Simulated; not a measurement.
# Hf₂CF₂: zone-centre modes as displacements

A single layer of Hf₂CF₂ with a hexagonal cell, 5.1 Å from its lowest to its highest nuclei; a = 3.234 Å in the plane. The arrows show how the atoms move in two of the vibrations at the zone centre; half a period later all arrows turn round. Modes computed with PBEsol by linear response (a plane-wave cutoff of 420 eV and 12 × 12 × 1 k-points).

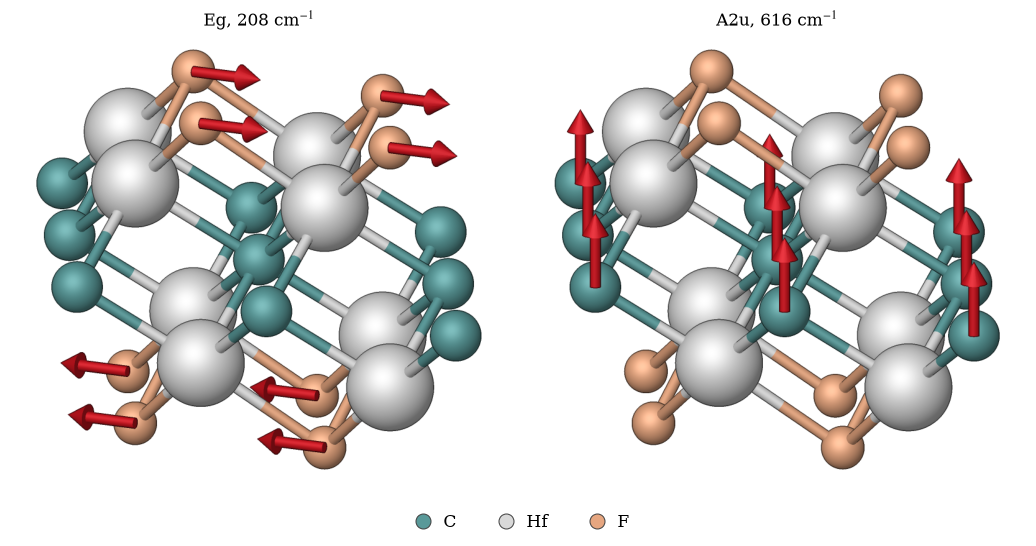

The Eg mode at 208 cm⁻¹ is twofold, so the motion can also point elsewhere; in it F has 96 % of the kinetic energy. The A2u mode at 616 cm⁻¹: C has 96 % of the kinetic energy.

Away from the zone centre this structure has imaginary frequencies with PBEsol, so it isn't stable at this level.

Run time: 2 min on 8 threads of Arm Neoverse V2, shared host (DFPT phonons, PBEsol, Hf2CF2, 5 atoms, k-mesh 12×12×1, cutoff 420 eV).
